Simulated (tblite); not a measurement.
Run report: C4H11GaO, molecular dynamics

System: C4H11GaO.
Method: GFN2-xTB Langevin dynamics, gas phase (tblite 0.8.0).

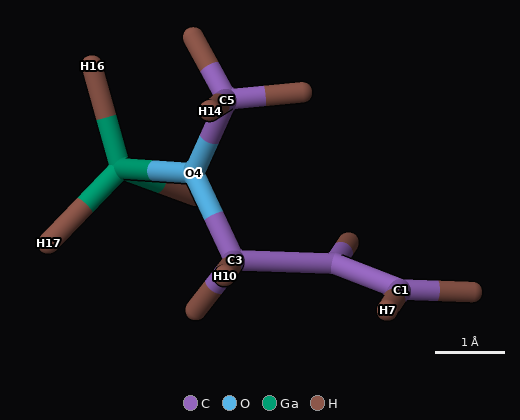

*The structure as given in the input (stick view, seen at a tilt; atoms are numbered from 1 in the order of the input). Sticks mark near contacts.*

Bond lengths as drawn: C–C 1.32 to 1.50 Å, C–H 1.08 to 1.10 Å, C–O 1.42 to 1.43 Å, Ga–H 1.55 Å and Ga–O 2.07 Å.

**The input**
```
{"job": {"kind": "md", "xc": "GFN2-xTB", "basis": "xTB", "temperature": 400, "steps": 2000, "every": 50}, "charge": 0, "multiplicity": 1}
C      1.717279     1.464277    -1.492715
C      1.165223     0.382739    -0.977105
C      0.773494     0.240577     0.461524
O     -0.575215    -0.194569     0.611110
C     -1.539090     0.756770     0.197445
Ga    -0.818420    -2.224319     0.955043
H      1.927555     2.335491    -0.892947
H      1.998736     1.519747    -2.529758
H      0.954722    -0.492419    -1.580615
H      0.920450     1.180312     1.009803
H      1.371940    -0.553220     0.931092
H     -2.513213     0.282296     0.317411
H     -1.390620     1.037673    -0.849013
H     -1.481295     1.650017     0.827741
H     -0.142452    -2.839294    -0.302305
H     -2.366520    -2.229136     1.025302
H     -0.009572    -2.304910     2.278077
```

The first line tells a small driver script what to run in tblite; the rest is the geometry in Å.

Command:
```bash
OMP_NUM_THREADS=1 python <driver script> task.json out
```

**The program's output**
```
t/fs     T/K      E/eV
    0.0   345.3   -527.74252
   25.0   227.7   -527.04989
   50.0   343.0   -526.77267
   75.0   382.9   -526.56205
  100.0   462.0   -527.09777
  125.0   512.0   -526.80430
  150.0   457.5   -526.65632
  175.0   378.8   -526.80018
  200.0   476.3   -527.11270
  225.0   427.5   -526.71969
  250.0   745.6   -526.78879
  275.0   515.8   -526.33073
  300.0   563.3   -526.21977
  325.0   616.8   -526.47347
  350.0   564.2   -526.30318
  375.0   684.4   -526.86919
  400.0   581.2   -526.57767
  425.0   419.0   -526.48116
  450.0   491.0   -526.60895
  475.0   599.5   -526.72233
  500.0   627.6   -526.52912
  525.0   424.0   -526.24992
  550.0   554.7   -526.81484
  575.0   485.8   -526.93249
  600.0   461.5   -526.59446
  625.0   481.9   -526.76697
  650.0   524.5   -526.81798
  675.0   573.1   -526.90870
  700.0   385.1   -526.62713
  725.0   520.8   -526.78462
  750.0   577.7   -526.81271
  775.0   403.3   -526.71331
  800.0   448.9   -526.27613
  825.0   600.5   -526.90929
  850.0   528.8   -526.79332
  875.0   461.5   -526.72816
  900.0   462.4   -527.02017
  925.0   318.4   -526.90989
  950.0   351.6   -527.08453
  975.0   371.8   -527.14680
 1000.0   459.6   -527.16465
```

**Trajectory as extended XYZ (Å, eV, eV/Å), 6 of the 41 frames kept, from step=0 to step=40**
```
17
Properties=species:S:1:pos:R:3:forces:R:3 step=0 time_fs=0.0 energy=-527.74252 temperature=345.3
C     1.7173    1.4643   -1.4927    0.0048   0.0016  -0.0020
C     1.1652    0.3827   -0.9771    0.0063   0.0018   0.0018
C     0.7735    0.2406    0.4615   -0.0034   0.0007   0.0011
O    -0.5752   -0.1946    0.6111   -0.0045  -0.0063   0.0007
C    -1.5391    0.7568    0.1974   -0.0002  -0.0001   0.0023
Ga   -0.8184   -2.2243    0.9550    0.0007   0.0023   0.0013
H     1.9276    2.3355   -0.8929   -0.0010  -0.0062  -0.0030
H     1.9987    1.5197   -2.5298    0.0004  -0.0019   0.0014
H     0.9547   -0.4924   -1.5806   -0.0032   0.0024  -0.0033
H     0.9204    1.1803    1.0098   -0.0023   0.0018   0.0037
H     1.3719   -0.5532    0.9311    0.0019   0.0016  -0.0046
H    -2.5132    0.2823    0.3174    0.0063   0.0028  -0.0004
H    -1.3906    1.0377   -0.8490    0.0008  -0.0047  -0.0009
H    -1.4813    1.6500    0.8277   -0.0058   0.0030   0.0039
H    -0.1425   -2.8393   -0.3023    0.0010   0.0024  -0.0019
H    -2.3665   -2.2291    1.0253   -0.0042  -0.0024  -0.0011
H    -0.0096   -2.3049    2.2781    0.0024   0.0011   0.0011
17
Properties=species:S:1:pos:R:3:forces:R:3 step=8 time_fs=200.0 energy=-527.11270 temperature=476.3
C     2.2381    0.9829   -1.5163   -0.3733   1.0994   1.2000
C     1.6087   -0.0266   -0.9282   -0.1441   0.1045  -0.2642
C     0.9082    0.0271    0.4337    1.2814  -0.9046  -1.0089
O    -0.4535   -0.3857    0.2950    0.7505   0.7220  -0.0169
C    -1.2230    0.4998   -0.4482    0.6440   2.7346   0.6659
Ga   -1.1203   -1.9187    1.1622    1.1138  -1.5823  -0.0236
H     2.3689    1.9823   -1.0561   -0.2474  -0.8028   0.1720
H     2.6553    1.0277   -2.4877    0.1967  -0.7093  -0.6440
H     1.4711   -0.9479   -1.4896    0.0379  -0.0157   0.2526
H     1.1381    1.0077    0.8226   -0.8408   0.6357   0.3662
H     1.3737   -0.6887    1.1424   -0.2516  -0.0722  -0.3634
H    -2.2024    0.1410   -0.5812   -1.2147  -0.7801   0.0094
H    -0.7950    0.6825   -1.4538    0.0035   0.2059   0.5226
H    -1.3171    1.4826    0.1988    0.2041  -1.2144  -1.4816
H    -0.1670   -3.0363    0.3635   -0.4525   0.4728   0.4395
H    -2.5698   -2.0357    0.7724   -0.5160   0.1521  -0.0039
H    -0.5372   -1.5965    2.5598   -0.1916  -0.0458   0.1782
17
Properties=species:S:1:pos:R:3:forces:R:3 step=16 time_fs=400.0 energy=-526.57767 temperature=581.2
C     2.2426    0.8380   -1.7034    0.4065  -3.0456  -2.0004
C     1.6318   -0.2351   -1.2076    0.5018  -0.9953   0.8082
C     0.9607   -0.2297    0.1379    0.1625   1.4491   0.1877
O    -0.4450   -0.4697    0.0724    0.1586  -0.7773  -0.7722
C    -1.0243   -0.0059   -1.1538    0.6833   1.1386   0.9672
Ga   -1.1854   -1.6805    1.4877    1.3388  -0.3129   1.0897
H     2.3130    1.7002   -1.1576   -0.0299   1.8777   0.8521
H     2.7872    0.7573   -2.6813   -0.6409   0.2562   1.1222
H     1.6221   -1.2887   -1.5372    0.2688   0.8837  -0.7921
H     1.0706    0.7676    0.5490    0.0133   0.7478   0.2002
H     1.4064   -0.8606    0.9163   -0.1674  -0.5343  -0.4334
H    -0.8512    1.1207   -1.1569   -0.4961  -1.1503  -0.3535
H    -2.0780   -0.2761   -1.1695    0.0830   0.0926   0.0846
H    -0.4431   -0.4969   -1.9103   -0.2322   0.0656  -0.9866
H     0.2082   -2.2845    2.3371   -0.8668   0.1599  -0.7033
H    -2.1778   -2.6544    0.9293   -0.3714  -0.3821  -0.3024
H    -1.4642   -0.3066    2.0022   -0.8118   0.5267   1.0321
17
Properties=species:S:1:pos:R:3:forces:R:3 step=24 time_fs=600.0 energy=-526.59446 temperature=461.5
C     2.4335    0.7133   -1.7983    1.0050   1.5392  -0.0125
C     1.7667   -0.2531   -1.2521    0.2152  -0.4841   0.6183
C     1.1556   -0.2849    0.0854   -0.3917   0.0209   1.5187
O    -0.2846   -0.3027    0.0025   -0.1725  -0.9194  -0.2154
C    -0.7591    0.5237   -1.0537   -0.7426  -1.1113  -0.7634
Ga   -1.3735   -1.7889    1.5264    2.2039  -0.4925  -0.3294
H     2.4340    1.6497   -1.2814    0.3806   0.5149   0.1692
H     3.0697    0.6584   -2.6571   -0.3155  -0.1458  -0.3892
H     1.6462   -1.1582   -1.7402   -0.0305  -1.7404  -0.9456
H     1.2907    0.6132    0.7419    0.9337  -0.6090  -0.4529
H     1.5657   -1.2675    0.5568   -1.0573   1.5093  -0.1831
H    -1.7165    0.0494   -1.4102    1.0757   0.2966  -0.1032
H     0.0178    0.7193   -1.8315   -0.8687  -0.7601   0.2557
H    -1.0219    1.4802   -0.7177   -0.4382   1.5663   0.9821
H    -0.2100   -1.6400    2.6673   -0.5126   0.2247  -0.1674
H    -0.8265   -3.0645    0.6755   -0.5861   0.3523   0.0651
H    -2.7200   -1.1816    1.6926   -0.6984   0.2382  -0.0469
17
Properties=species:S:1:pos:R:3:forces:R:3 step=32 time_fs=800.0 energy=-526.27613 temperature=448.9
C     2.5757   -0.2408   -1.7755    0.6353   0.0892   0.9478
C     1.5654   -0.5826   -0.9906    0.3331   2.0346   0.7125
C     0.8151    0.4225   -0.1111    3.1258   0.8984   0.7917
O    -0.5354    0.1874    0.1044    0.4961  -0.3233   0.2911
C    -1.2001   -0.1435   -1.1122   -2.3733  -0.0499   1.4099
Ga   -1.1559   -1.6280    1.4967    0.0748  -0.7803  -0.4257
H     3.0048    0.7599   -1.7932   -0.5906  -0.2344  -0.6864
H     3.1990   -1.0563   -2.0841    0.2285   0.0991  -0.5824
H     1.5606   -1.5641   -0.6280   -0.9449  -1.4025  -0.0280
H     1.0130    1.5281   -0.4615   -0.4928  -1.6704   0.3322
H     1.4938    0.3095    0.8927   -1.9219   0.3474  -1.4306
H    -0.6065   -0.1241   -2.0083    0.1328   0.7403  -0.1623
H    -2.1607    0.5175   -1.0370    1.4997  -1.0919  -0.9084
H    -1.4760   -1.2083   -0.9653   -0.4248   0.1729  -0.3863
H    -0.6212   -1.6595    2.9753    0.1029   0.3038  -0.1538
H    -0.4625   -2.7257    0.4738    0.0299   0.4150   0.2959
H    -2.7199   -1.8749    1.3304    0.0892   0.4518  -0.0172
17
Properties=species:S:1:pos:R:3:forces:R:3 step=40 time_fs=1000.0 energy=-527.16465 temperature=459.6
C     2.5742    0.0740   -1.2338    1.3574  -1.5194   0.2248
C     1.6001   -0.2374   -0.4179   -1.5837  -0.6662  -0.8339
C     0.3649    0.6929   -0.2082    1.3095  -2.0442   2.1868
O    -0.8116   -0.1106    0.0358   -0.1069   0.6401  -2.1917
C    -1.4977   -0.3642   -1.2414   -0.7188  -0.6011   1.6364
Ga   -0.9469   -1.7070    1.3601    1.4516  -0.0219   0.3994
H     2.6451    1.0283   -1.6091    0.2426   1.8780  -0.8966
H     3.4385   -0.5858   -1.4629   -0.8827   0.4658   0.3478
H     1.5173   -1.3101   -0.1370   -0.2885   0.9983   0.4471
H     0.2632    1.4966   -0.9012   -0.3152   0.1300  -0.8786
H     0.5640    1.1535    0.7617   -0.0677   0.2067   0.3437
H    -0.8070   -0.6055   -2.0261    0.4067  -0.1742  -0.2399
H    -2.1037    0.5011   -1.5109    0.0685   0.1107   0.0395
H    -2.1895   -1.2324   -1.0522    0.6082   0.6509  -0.1732
H    -0.1661   -1.1777    2.6686   -0.2233  -0.0905  -0.5157
H    -0.1388   -2.8053    0.5440   -0.3056   0.1116   0.1278
H    -2.4237   -1.7254    1.4166   -0.9519  -0.0746  -0.0236
```

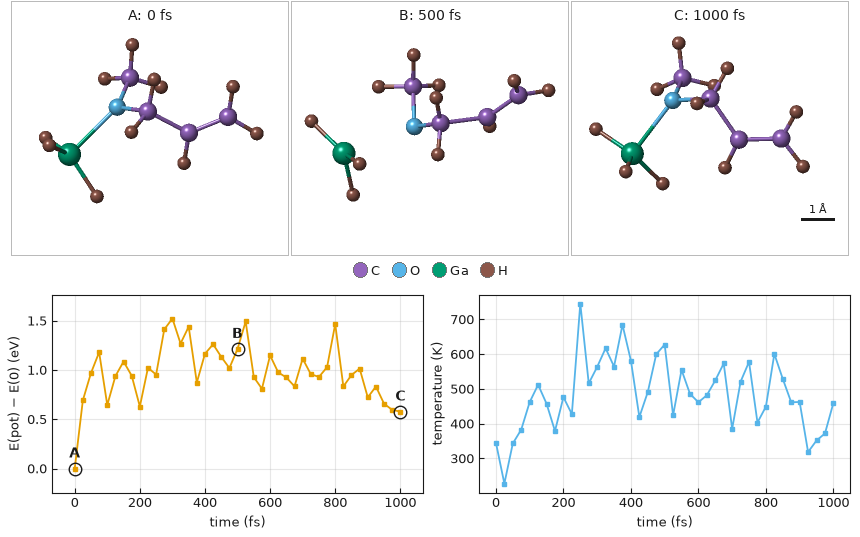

*Frames of the molecular dynamics (ball-and-stick, seen at a tilt) above the curves, on which the letters mark them.*

The trajectory kept here has 41 frames over 1000 fs. The temperature starts at 345 K, ranges from 228 to 746 K and averages 477 K over the second half. The potential energy ends 0.578 eV above its first value. After an unweighted best fit of the last frame on the first, the root-mean-square displacement is 1.23 Å, and H13 has moved furthest (2.52 Å).

**Summary**

| quantity | value |
| --- | --- |
| outcome | finished |
| mean temperature over the second half | 477 K |
| trajectory | 41 frames kept, 1000 fs |
| hardware | 1 CPU thread, shared host |
| wall time | 38 s |
| peak memory | 0.18 GiB |
